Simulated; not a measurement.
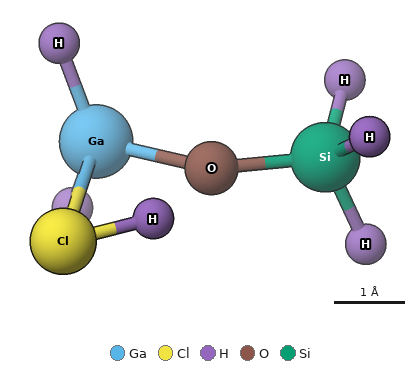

**Figure 1.** The starting structure (ball-and-stick view, seen at a tilt). Sticks mark near contacts.

GaSiH6ClO: molecular dynamics (part 1 of 5)

- system: GaSiH6ClO
- method: RKS BHLYP/def2-SVP

It belongs to a series of runs on one base structure; here: dynamics from the highest image of the converged band.

## Input
```yaml
crystal:
  periodic: [false, false, false]
  atoms:
    - { symbol: Ga, position_ang: [-1.701283, -0.266315, -0.047078] }
    - { symbol: Cl, position_ang: [-0.815208, -2.328541, 1.317644] }
    - { symbol: H, position_ang: [-2.127038, -0.864723, -1.413405] }
    - { symbol: H, position_ang: [-2.488205, 0.565361, 0.9984] }
    - { symbol: H, position_ang: [0.06292, -1.362608, 0.873948] }
    - { symbol: O, position_ang: [0.156649, -0.07197, 0.117214] }
    - { symbol: Si, position_ang: [1.435044, 0.864855, -0.355288] }
    - { symbol: H, position_ang: [2.382894, 1.010818, 0.772101] }
    - { symbol: H, position_ang: [2.143843, 0.247441, -1.500261] }
    - { symbol: H, position_ang: [0.950386, 2.205782, -0.763274] }
basis:
  gaussian: { orbitals: def2-SVP }
hamiltonian:
  xc: { name: BHLYP }
md:
  timestep: 0.5
  n_steps: 200
  ensemble: nve
  temperature: 100.0
  initial_velocities: maxwell_boltzmann
  seed: 5477
```

Run as:
```bash
dft run input.yaml --threads 2 --pin off --max-ram 3072MiB --backend cpu --events-out ev --progress --plain --runs-dir out
```

## The program's output
```
Engine: dft, x86_64-unknown-linux-gnu
Functional definition: BHLYP
  parameter a = 0.5
  exchange = (1 - a)*b88_x + a*exact_x
  correlation = lyp_c
1148 factors; integrals over basis functions are off by at most 4.1e-4 eV
mean field evaluation 1: about -74904.8447 eV, gradient 4.4e1 eV
mean field evaluation 2: about -74901.6903 eV, gradient 6.1e1 eV
mean field evaluation 4: about -74908.1410 eV, gradient 2.0e0 eV
mean field evaluation 8: about -74908.1490 eV, gradient 6.7e-2 eV
mean field -74908.14901841 eV, -2752.8237018595 hartree, gradient 7.1e-5 eV, S^2 0.000000; 0 other end points of the search recorded, 0 dependent functions left out
the calculation of the forces begins
reference -74908.14921898 eV, -2752.8237092304 hartree; 38, 38 occupied and 74, 74 virtual orbitals, 1148 factors
md step     0: t =     0.00 fs  T =   100.0 K  F+E_penalty+E_count = -74908.14901841 eV  E_kin = 0.103408 eV  conserved = -74908.04561041 eV  (24 SCF iters)
these checks for a lower state are left out or cut short: starts, cluster_reference, orbital_swaps, neighbouring_geometries, increment
1148 factors; integrals over basis functions are off by at most 4.1e-4 eV
mean field evaluation 16: about -74908.1460 eV, gradient 9.5e-4 eV
mean field -74908.14775323 eV, -2752.8236553651 hartree, gradient 5.6e-5 eV, S^2 0.000000; 0 other end points of the search recorded, 0 dependent functions left out
the calculation of the forces begins
reference -74908.14795371 eV, -2752.8236627325 hartree; 38, 38 occupied and 74, 74 virtual orbitals, 1148 factors
md step     1: t =     0.50 fs  T =    98.8 K  F+E_penalty+E_count = -74908.14775323 eV  E_kin = 0.102147 eV  conserved = -74908.04560672 eV  (24 SCF iters)
[... from here on the SCF iterations and repeated set-up lines of each step are left out, up to the last step ...]
md step     2: t =     1.00 fs  T =    95.3 K  F+E_penalty+E_count = -74908.14413865 eV  E_kin = 0.098557 eV  conserved = -74908.04558185 eV  (24 SCF iters)
md step     3: t =     1.50 fs  T =    90.0 K  F+E_penalty+E_count = -74908.13859400 eV  E_kin = 0.093055 eV  conserved = -74908.04553854 eV  (24 SCF iters)
md step     4: t =     2.00 fs  T =    83.5 K  F+E_penalty+E_count = -74908.13182473 eV  E_kin = 0.086341 eV  conserved = -74908.04548339 eV  (24 SCF iters)
md step     5: t =     2.50 fs  T =    76.7 K  F+E_penalty+E_count = -74908.12471642 eV  E_kin = 0.079290 eV  conserved = -74908.04542611 eV  (22 SCF iters)
md step     6: t =     3.00 fs  T =    70.4 K  F+E_penalty+E_count = -74908.11818184 eV  E_kin = 0.072804 eV  conserved = -74908.04537787 eV  (23 SCF iters)
md step     7: t =     3.50 fs  T =    65.4 K  F+E_penalty+E_count = -74908.11298885 eV  E_kin = 0.067641 eV  conserved = -74908.04534805 eV  (22 SCF iters)
md step     8: t =     4.00 fs  T =    62.1 K  F+E_penalty+E_count = -74908.10961021 eV  E_kin = 0.064268 eV  conserved = -74908.04534266 eV  (22 SCF iters)
md step     9: t =     4.50 fs  T =    60.7 K  F+E_penalty+E_count = -74908.10813101 eV  E_kin = 0.062769 eV  conserved = -74908.04536245 eV  (22 SCF iters)
md step    10: t =     5.00 fs  T =    60.8 K  F+E_penalty+E_count = -74908.10823981 eV  E_kin = 0.062837 eV  conserved = -74908.04540236 eV  (23 SCF iters)
md step    11: t =     5.50 fs  T =    61.7 K  F+E_penalty+E_count = -74908.10930736 eV  E_kin = 0.063854 eV  conserved = -74908.04545310 eV  (23 SCF iters)
md step    12: t =     6.00 fs  T =    62.9 K  F+E_penalty+E_count = -74908.11053132 eV  E_kin = 0.065028 eV  conserved = -74908.04550354 eV  (23 SCF iters)
md step    13: t =     6.50 fs  T =    63.4 K  F+E_penalty+E_count = -74908.11111026 eV  E_kin = 0.065567 eV  conserved = -74908.04554365 eV  (23 SCF iters)
md step    14: t =     7.00 fs  T =    62.7 K  F+E_penalty+E_count = -74908.11040419 eV  E_kin = 0.064838 eV  conserved = -74908.04556584 eV  (24 SCF iters)
md step    15: t =     7.50 fs  T =    60.4 K  F+E_penalty+E_count = -74908.10805124 eV  E_kin = 0.062484 eV  conserved = -74908.04556698 eV  (24 SCF iters)
md step    16: t =     8.00 fs  T =    56.5 K  F+E_penalty+E_count = -74908.10401999 eV  E_kin = 0.058472 eV  conserved = -74908.04554801 eV  (24 SCF iters)
md step    17: t =     8.50 fs  T =    51.3 K  F+E_penalty+E_count = -74908.09859820 eV  E_kin = 0.053085 eV  conserved = -74908.04551300 eV  (23 SCF iters)
md step    18: t =     9.00 fs  T =    45.3 K  F+E_penalty+E_count = -74908.09232968 eV  E_kin = 0.046861 eV  conserved = -74908.04546829 eV  (23 SCF iters)
md step    19: t =     9.50 fs  T =    39.2 K  F+E_penalty+E_count = -74908.08591716 eV  E_kin = 0.040495 eV  conserved = -74908.04542166 eV  (23 SCF iters)
md step    20: t =    10.00 fs  T =    33.6 K  F+E_penalty+E_count = -74908.08010705 eV  E_kin = 0.034729 eV  conserved = -74908.04537842 eV  (24 SCF iters)
md step    21: t =    10.50 fs  T =    29.2 K  F+E_penalty+E_count = -74908.07558394 eV  E_kin = 0.030239 eV  conserved = -74908.04534537 eV  (22 SCF iters)
md step    22: t =    11.00 fs  T =    26.6 K  F+E_penalty+E_count = -74908.07287226 eV  E_kin = 0.027545 eV  conserved = -74908.04532677 eV  (23 SCF iters)
md step    23: t =    11.50 fs  T =    26.1 K  F+E_penalty+E_count = -74908.07226734 eV  E_kin = 0.026942 eV  conserved = -74908.04532506 eV  (22 SCF iters)
md step    24: t =    12.00 fs  T =    27.5 K  F+E_penalty+E_count = -74908.07379621 eV  E_kin = 0.028456 eV  conserved = -74908.04534061 eV  (23 SCF iters)
md step    25: t =    12.50 fs  T =    30.8 K  F+E_penalty+E_count = -74908.07721161 eV  E_kin = 0.031840 eV  conserved = -74908.04537129 eV  (23 SCF iters)
md step    26: t =    13.00 fs  T =    35.4 K  F+E_penalty+E_count = -74908.08202234 eV  E_kin = 0.036608 eV  conserved = -74908.04541432 eV  (23 SCF iters)
md step    27: t =    13.50 fs  T =    40.7 K  F+E_penalty+E_count = -74908.08755065 eV  E_kin = 0.042087 eV  conserved = -74908.04546394 eV  (24 SCF iters)
md step    28: t =    14.00 fs  T =    45.9 K  F+E_penalty+E_count = -74908.09302097 eV  E_kin = 0.047507 eV  conserved = -74908.04551365 eV  (24 SCF iters)
md step    29: t =    14.50 fs  T =    50.4 K  F+E_penalty+E_count = -74908.09766568 eV  E_kin = 0.052109 eV  conserved = -74908.04555623 eV  (23 SCF iters)
md step    30: t =    15.00 fs  T =    53.4 K  F+E_penalty+E_count = -74908.10084058 eV  E_kin = 0.055256 eV  conserved = -74908.04558456 eV  (26 SCF iters)
md step    31: t =    15.50 fs  T =    54.7 K  F+E_penalty+E_count = -74908.10213649 eV  E_kin = 0.056544 eV  conserved = -74908.04559290 eV  (25 SCF iters)
md step    32: t =    16.00 fs  T =    54.0 K  F+E_penalty+E_count = -74908.10146834 eV  E_kin = 0.055891 eV  conserved = -74908.04557758 eV  (25 SCF iters)
md step    33: t =    16.50 fs  T =    51.8 K  F+E_penalty+E_count = -74908.09912445 eV  E_kin = 0.053585 eV  conserved = -74908.04553944 eV  (25 SCF iters)
md step    34: t =    17.00 fs  T =    48.6 K  F+E_penalty+E_count = -74908.09575096 eV  E_kin = 0.050267 eV  conserved = -74908.04548378 eV  (25 SCF iters)
md step    35: t =    17.50 fs  T =    45.3 K  F+E_penalty+E_count = -74908.09226047 eV  E_kin = 0.046839 eV  conserved = -74908.04542116 eV  (23 SCF iters)
md step    36: t =    18.00 fs  T =    42.8 K  F+E_penalty+E_count = -74908.08966112 eV  E_kin = 0.044295 eV  conserved = -74908.04536603 eV  (22 SCF iters)
md step    37: t =    18.50 fs  T =    42.1 K  F+E_penalty+E_count = -74908.08883021 eV  E_kin = 0.043497 eV  conserved = -74908.04533325 eV  (22 SCF iters)
md step    38: t =    19.00 fs  T =    43.5 K  F+E_penalty+E_count = -74908.09028441 eV  E_kin = 0.044951 eV  conserved = -74908.04533359 eV  (23 SCF iters)
md step    39: t =    19.50 fs  T =    47.0 K  F+E_penalty+E_count = -74908.09401598 eV  E_kin = 0.048647 eV  conserved = -74908.04536944 eV  (23 SCF iters)
md step    40: t =    20.00 fs  T =    52.2 K  F+E_penalty+E_count = -74908.09945822 eV  E_kin = 0.054025 eV  conserved = -74908.04543326 eV  (23 SCF iters)
md step    41: t =    20.50 fs  T =    58.1 K  F+E_penalty+E_count = -74908.10560433 eV  E_kin = 0.060095 eV  conserved = -74908.04550942 eV  (25 SCF iters)
md step    42: t =    21.00 fs  T =    63.5 K  F+E_penalty+E_count = -74908.11125057 eV  E_kin = 0.065671 eV  conserved = -74908.04557918 eV  (23 SCF iters)
md step    43: t =    21.50 fs  T =    67.4 K  F+E_penalty+E_count = -74908.11528799 eV  E_kin = 0.069662 eV  conserved = -74908.04562615 eV  (24 SCF iters)
md step    44: t =    22.00 fs  T =    69.0 K  F+E_penalty+E_count = -74908.11695679 eV  E_kin = 0.071316 eV  conserved = -74908.04564125 eV  (27 SCF iters)
md step    45: t =    22.50 fs  T =    68.1 K  F+E_penalty+E_count = -74908.11599567 eV  E_kin = 0.070372 eV  conserved = -74908.04562324 eV  (26 SCF iters)
md step    46: t =    23.00 fs  T =    64.9 K  F+E_penalty+E_count = -74908.11266538 eV  E_kin = 0.067088 eV  conserved = -74908.04557781 eV  (26 SCF iters)
md step    47: t =    23.50 fs  T =    60.1 K  F+E_penalty+E_count = -74908.10766182 eV  E_kin = 0.062146 eV  conserved = -74908.04551561 eV  (23 SCF iters)
md step    48: t =    24.00 fs  T =    54.6 K  F+E_penalty+E_count = -74908.10195567 eV  E_kin = 0.056507 eV  conserved = -74908.04544902 eV  (23 SCF iters)
md step    49: t =    24.50 fs  T =    49.5 K  F+E_penalty+E_count = -74908.09660179 eV  E_kin = 0.051213 eV  conserved = -74908.04538839 eV  (23 SCF iters)
md step    50: t =    25.00 fs  T =    45.7 K  F+E_penalty+E_count = -74908.09255951 eV  E_kin = 0.047216 eV  conserved = -74908.04534359 eV  (22 SCF iters)
md step    51: t =    25.50 fs  T =    43.7 K  F+E_penalty+E_count = -74908.09053878 eV  E_kin = 0.045217 eV  conserved = -74908.04532136 eV  (22 SCF iters)
md step    52: t =    26.00 fs  T =    44.1 K  F+E_penalty+E_count = -74908.09089334 eV  E_kin = 0.045568 eV  conserved = -74908.04532500 eV  (23 SCF iters)
md step    53: t =    26.50 fs  T =    46.6 K  F+E_penalty+E_count = -74908.09356642 eV  E_kin = 0.048212 eV  conserved = -74908.04535424 eV  (23 SCF iters)
md step    54: t =    27.00 fs  T =    51.0 K  F+E_penalty+E_count = -74908.09809266 eV  E_kin = 0.052688 eV  conserved = -74908.04540485 eV  (23 SCF iters)
md step    55: t =    27.50 fs  T =    56.3 K  F+E_penalty+E_count = -74908.10366129 eV  E_kin = 0.058190 eV  conserved = -74908.04547107 eV  (22 SCF iters)
md step    56: t =    28.00 fs  T =    61.6 K  F+E_penalty+E_count = -74908.10923069 eV  E_kin = 0.063689 eV  conserved = -74908.04554190 eV  (22 SCF iters)
md step    57: t =    28.50 fs  T =    65.9 K  F+E_penalty+E_count = -74908.11370100 eV  E_kin = 0.068097 eV  conserved = -74908.04560400 eV  (25 SCF iters)
md step    58: t =    29.00 fs  T =    68.2 K  F+E_penalty+E_count = -74908.11612141 eV  E_kin = 0.070478 eV  conserved = -74908.04564367 eV  (25 SCF iters)
md step    59: t =    29.50 fs  T =    67.9 K  F+E_penalty+E_count = -74908.11590374 eV  E_kin = 0.070254 eV  conserved = -74908.04564946 eV  (25 SCF iters)
md step    60: t =    30.00 fs  T =    65.2 K  F+E_penalty+E_count = -74908.11299735 eV  E_kin = 0.067381 eV  conserved = -74908.04561612 eV  (25 SCF iters)
md step    61: t =    30.50 fs  T =    60.4 K  F+E_penalty+E_count = -74908.10796684 eV  E_kin = 0.062419 eV  conserved = -74908.04554751 eV  (25 SCF iters)
md step    62: t =    31.00 fs  T =    54.6 K  F+E_penalty+E_count = -74908.10192309 eV  E_kin = 0.056465 eV  conserved = -74908.04545813 eV  (22 SCF iters)
md step    63: t =    31.50 fs  T =    49.2 K  F+E_penalty+E_count = -74908.09628885 eV  E_kin = 0.050918 eV  conserved = -74908.04537082 eV  (24 SCF iters)
md step    64: t =    32.00 fs  T =    45.6 K  F+E_penalty+E_count = -74908.09243983 eV  E_kin = 0.047129 eV  conserved = -74908.04531062 eV  (23 SCF iters)
md step    65: t =    32.50 fs  T =    44.5 K  F+E_penalty+E_count = -74908.09132182 eV  E_kin = 0.046027 eV  conserved = -74908.04529501 eV  (22 SCF iters)
md step    66: t =    33.00 fs  T =    46.3 K  F+E_penalty+E_count = -74908.09317918 eV  E_kin = 0.047851 eV  conserved = -74908.04532788 eV  (22 SCF iters)
md step    67: t =    33.50 fs  T =    50.4 K  F+E_penalty+E_count = -74908.09749481 eV  E_kin = 0.052096 eV  conserved = -74908.04539837 eV  (22 SCF iters)
md step    68: t =    34.00 fs  T =    55.8 K  F+E_penalty+E_count = -74908.10316084 eV  E_kin = 0.057676 eV  conserved = -74908.04548460 eV  (22 SCF iters)
md step    69: t =    34.50 fs  T =    61.2 K  F+E_penalty+E_count = -74908.10881166 eV  E_kin = 0.063249 eV  conserved = -74908.04556284 eV  (23 SCF iters)
md step    70: t =    35.00 fs  T =    65.4 K  F+E_penalty+E_count = -74908.11319205 eV  E_kin = 0.067577 eV  conserved = -74908.04561492 eV  (22 SCF iters)
md step    71: t =    35.50 fs  T =    67.5 K  F+E_penalty+E_count = -74908.11544568 eV  E_kin = 0.069814 eV  conserved = -74908.04563194 eV  (25 SCF iters)
md step    72: t =    36.00 fs  T =    67.4 K  F+E_penalty+E_count = -74908.11526060 eV  E_kin = 0.069646 eV  conserved = -74908.04561473 eV  (25 SCF iters)
md step    73: t =    36.50 fs  T =    65.1 K  F+E_penalty+E_count = -74908.11286645 eV  E_kin = 0.067296 eV  conserved = -74908.04557095 eV  (23 SCF iters)
md step    74: t =    37.00 fs  T =    61.3 K  F+E_penalty+E_count = -74908.10892112 eV  E_kin = 0.063409 eV  conserved = -74908.04551174 eV  (23 SCF iters)
md step    75: t =    37.50 fs  T =    56.9 K  F+E_penalty+E_count = -74908.10433810 eV  E_kin = 0.058889 eV  conserved = -74908.04544887 eV  (23 SCF iters)
md step    76: t =    38.00 fs  T =    52.9 K  F+E_penalty+E_count = -74908.10010006 eV  E_kin = 0.054707 eV  conserved = -74908.04539314 eV  (23 SCF iters)
md step    77: t =    38.50 fs  T =    50.0 K  F+E_penalty+E_count = -74908.09708867 eV  E_kin = 0.051736 eV  conserved = -74908.04535247 eV  (22 SCF iters)
md step    78: t =    39.00 fs  T =    49.0 K  F+E_penalty+E_count = -74908.09595072 eV  E_kin = 0.050619 eV  conserved = -74908.04533220 eV  (23 SCF iters)
md step    79: t =    39.50 fs  T =    50.0 K  F+E_penalty+E_count = -74908.09700718 eV  E_kin = 0.051672 eV  conserved = -74908.04533525 eV  (22 SCF iters)
md step    80: t =    40.00 fs  T =    53.0 K  F+E_penalty+E_count = -74908.10020861 eV  E_kin = 0.054847 eV  conserved = -74908.04536111 eV  (22 SCF iters)
md step    81: t =    40.50 fs  T =    57.8 K  F+E_penalty+E_count = -74908.10514270 eV  E_kin = 0.059736 eV  conserved = -74908.04540643 eV  (22 SCF iters)
md step    82: t =    41.00 fs  T =    63.5 K  F+E_penalty+E_count = -74908.11109349 eV  E_kin = 0.065629 eV  conserved = -74908.04546413 eV  (23 SCF iters)
md step    83: t =    41.50 fs  T =    69.3 K  F+E_penalty+E_count = -74908.11715523 eV  E_kin = 0.071631 eV  conserved = -74908.04552445 eV  (23 SCF iters)
md step    84: t =    42.00 fs  T =    74.3 K  F+E_penalty+E_count = -74908.12239043 eV  E_kin = 0.076815 eV  conserved = -74908.04557498 eV  (23 SCF iters)
md step    85: t =    42.50 fs  T =    77.8 K  F+E_penalty+E_count = -74908.12601796 eV  E_kin = 0.080413 eV  conserved = -74908.04560519 eV  (24 SCF iters)
md step    86: t =    43.00 fs  T =    79.3 K  F+E_penalty+E_count = -74908.12758778 eV  E_kin = 0.081981 eV  conserved = -74908.04560656 eV  (26 SCF iters)
md step    87: t =    43.50 fs  T =    78.8 K  F+E_penalty+E_count = -74908.12710487 eV  E_kin = 0.081527 eV  conserved = -74908.04557744 eV  (26 SCF iters)
md step    88: t =    44.00 fs  T =    76.9 K  F+E_penalty+E_count = -74908.12504901 eV  E_kin = 0.079525 eV  conserved = -74908.04552450 eV  (23 SCF iters)
md step    89: t =    44.50 fs  T =    74.3 K  F+E_penalty+E_count = -74908.12226687 eV  E_kin = 0.076805 eV  conserved = -74908.04546186 eV  (23 SCF iters)
md step    90: t =    45.00 fs  T =    71.9 K  F+E_penalty+E_count = -74908.11975079 eV  E_kin = 0.074344 eV  conserved = -74908.04540688 eV  (23 SCF iters)
md step    91: t =    45.50 fs  T =    70.6 K  F+E_penalty+E_count = -74908.11836793 eV  E_kin = 0.072993 eV  conserved = -74908.04537479 eV  (23 SCF iters)
md step    92: t =    46.00 fs  T =    70.8 K  F+E_penalty+E_count = -74908.11862706 eV  E_kin = 0.073254 eV  conserved = -74908.04537292 eV  (22 SCF iters)
md step    93: t =    46.50 fs  T =    72.7 K  F+E_penalty+E_count = -74908.12056272 eV  E_kin = 0.075164 eV  conserved = -74908.04539919 eV  (23 SCF iters)
md step    94: t =    47.00 fs  T =    75.7 K  F+E_penalty+E_count = -74908.12376431 eV  E_kin = 0.078320 eV  conserved = -74908.04544410 eV  (22 SCF iters)
md step    95: t =    47.50 fs  T =    79.3 K  F+E_penalty+E_count = -74908.12752160 eV  E_kin = 0.082027 eV  conserved = -74908.04549465 eV  (23 SCF iters)
md step    96: t =    48.00 fs  T =    82.7 K  F+E_penalty+E_count = -74908.13102304 eV  E_kin = 0.085484 eV  conserved = -74908.04553928 eV  (26 SCF iters)
md step    97: t =    48.50 fs  T =    85.1 K  F+E_penalty+E_count = -74908.13353977 eV  E_kin = 0.087970 eV  conserved = -74908.04557007 eV  (25 SCF iters)
md step    98: t =    49.00 fs  T =    86.0 K  F+E_penalty+E_count = -74908.13455512 eV  E_kin = 0.088972 eV  conserved = -74908.04558328 eV  (26 SCF iters)
md step    99: t =    49.50 fs  T =    85.3 K  F+E_penalty+E_count = -74908.13382827 eV  E_kin = 0.088249 eV  conserved = -74908.04557887 eV  (25 SCF iters)
md step   100: t =    50.00 fs  T =    83.0 K  F+E_penalty+E_count = -74908.13140002 eV  E_kin = 0.085840 eV  conserved = -74908.04555966 eV  (24 SCF iters)
md step   101: t =    50.50 fs  T =    79.3 K  F+E_penalty+E_count = -74908.12755517 eV  E_kin = 0.082026 eV  conserved = -74908.04552931 eV  (23 SCF iters)
md step   102: t =    51.00 fs  T =    74.7 K  F+E_penalty+E_count = -74908.12275964 eV  E_kin = 0.077267 eV  conserved = -74908.04549269 eV  (24 SCF iters)
md step   103: t =    51.50 fs  T =    69.7 K  F+E_penalty+E_count = -74908.11758131 eV  E_kin = 0.072126 eV  conserved = -74908.04545557 eV  (23 SCF iters)
md step   104: t =    52.00 fs  T =    65.0 K  F+E_penalty+E_count = -74908.11260300 eV  E_kin = 0.067180 eV  conserved = -74908.04542289 eV  (22 SCF iters)
md step   105: t =    52.50 fs  T =    60.9 K  F+E_penalty+E_count = -74908.10833924 eV  E_kin = 0.062940 eV  conserved = -74908.04539930 eV  (23 SCF iters)
md step   106: t =    53.00 fs  T =    57.8 K  F+E_penalty+E_count = -74908.10516158 eV  E_kin = 0.059773 eV  conserved = -74908.04538896 eV  (24 SCF iters)
md step   107: t =    53.50 fs  T =    55.9 K  F+E_penalty+E_count = -74908.10323891 eV  E_kin = 0.057846 eV  conserved = -74908.04539294 eV  (24 SCF iters)
md step   108: t =    54.00 fs  T =    55.2 K  F+E_penalty+E_count = -74908.10250888 eV  E_kin = 0.057097 eV  conserved = -74908.04541162 eV  (24 SCF iters)
md step   109: t =    54.50 fs  T =    55.4 K  F+E_penalty+E_count = -74908.10267929 eV  E_kin = 0.057237 eV  conserved = -74908.04544238 eV  (24 SCF iters)
md step   110: t =    55.00 fs  T =    55.9 K  F+E_penalty+E_count = -74908.10327372 eV  E_kin = 0.057794 eV  conserved = -74908.04547958 eV  (23 SCF iters)
md step   111: t =    55.50 fs  T =    56.3 K  F+E_penalty+E_count = -74908.10372151 eV  E_kin = 0.058206 eV  conserved = -74908.04551555 eV  (23 SCF iters)
md step   112: t =    56.00 fs  T =    56.0 K  F+E_penalty+E_count = -74908.10348194 eV  E_kin = 0.057941 eV  conserved = -74908.04554046 eV  (27 SCF iters)
md step   113: t =    56.50 fs  T =    54.8 K  F+E_penalty+E_count = -74908.10218692 eV  E_kin = 0.056639 eV  conserved = -74908.04554770 eV  (27 SCF iters)
md step   114: t =    57.00 fs  T =    52.4 K  F+E_penalty+E_count = -74908.09975390 eV  E_kin = 0.054221 eV  conserved = -74908.04553308 eV  (23 SCF iters)
```

Time and hardware: the BHLYP/def2-SVP dynamics run behind this (10 atoms in its input) took 3.7 min on 2 threads of AMD EPYC 9R45 (Zen 5), with a peak memory of 0.3 GiB. The host was shared, so the time is rough. The program was a development build.
